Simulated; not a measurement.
## Single-point calculation of AlH

AlH, computed with B2PLYP/def2-TZVPP, RKS.

The geometry was optimised with wB97X-V/def2-SVP.

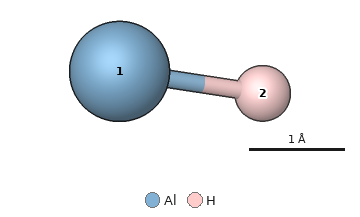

Fig. 1: The structure as given in the input (ball-and-stick view, seen at a tilt; atoms are numbered from 1 in the order of the input). Sticks mark near contacts. Bond lengths as drawn: Al–H 1.66 Å.

**Input**
```yaml
crystal:
  periodic: [false, false, false]
  atoms:
    - symbol: Al
      position_ang: [0.847508, 0.813473, 0.134946]
    - symbol: H
      position_ang: [0.180892, 2.061827, -0.729546]
basis:
  gaussian:
    orbitals: def2-TZVPP
hamiltonian:
  xc: {name: B2PLYP}
correlation:
  frozen_orbitals: {Al: 5, H: 0}
```

Hardware: 1 thread of Arm Neoverse V2, 112 GiB of memory available, shared host.

Launched with:
```bash
dft run job.yaml --threads 1 --pin off --max-ram 3480MiB --events-out events.jsonl --progress --plain --runs-dir runs
```

**What the program printed**
```
Functional definition: B2PLYP
  name "B2PLYP"
  parameter a = 0.53
  parameter c = 0.27
  exchange = (1 - a)*b88_x + a*exact_x
  correlation = (1 - c)*lyp_c + c*(mp2_os + mp2_ss)
331 factors; integrals over basis functions are off by at most 9.9e-4 eV
mean field evaluation 1: about -6607.6726 eV, gradient 8.3e0 eV
mean field evaluation 2: about -6607.6720 eV, gradient 8.3e0 eV
mean field evaluation 4: about -6608.0199 eV, gradient 3.5e-1 eV
mean field evaluation 8: about -6608.0204 eV, gradient 2.2e-3 eV
mean field -6608.02036665 eV, -242.8402693975 hartree, gradient 1.6e-6 eV, S^2 0.000000; 0 other end points of the search recorded, 0 dependent functions left out
5 core orbitals not correlated: weight in the atoms' cores, before any rotation towards them, 1.000 or more for the frozen orbitals, at most 0.000 for the correlated occupied ones
reference -6608.02047591 eV, -242.8402734127 hartree; 2, 2 occupied and 49, 49 virtual orbitals, 331 factors
second order -2.15007466 eV of doubles, -0.00000000 eV of singles
Total energy: -6608.60099607 eV, -242.8616071350 hartree
```

**Results in brief**

- outcome: converged
- total energy: −242.861607 hartree
- SCF energy: −242.840273 hartree
- basis functions: 56
- SCF solution under orbital rotations: stable
- wall time: 0.55 s
- peak memory: 0.085 GiB
